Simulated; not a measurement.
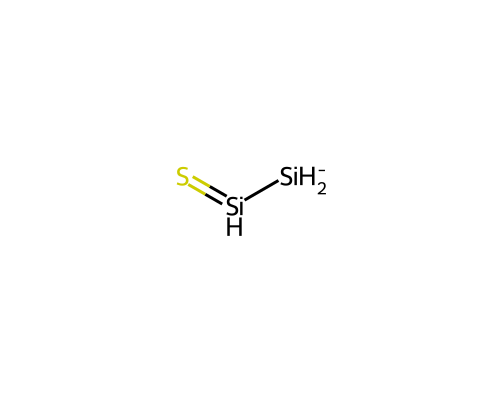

(Drawn from a calculation with the program.)

2D structure. State: charge −1, singlet.

**Give its SMILES.**

[SiH2-][SiH]=S

**Give the formula, hydrogens included.**

H3SSi2, charge -1.

**An optimisation with PBE0-D4/def2-TZVPD gave a structure of which point group?**

C1.

Cost: the PBE0-D4/def2-TZVPD relaxation behind this (6 atoms in its input) took 19 s on 2 threads of Intel Xeon 6975P-C. The host was shared with other jobs. The program was a development build.
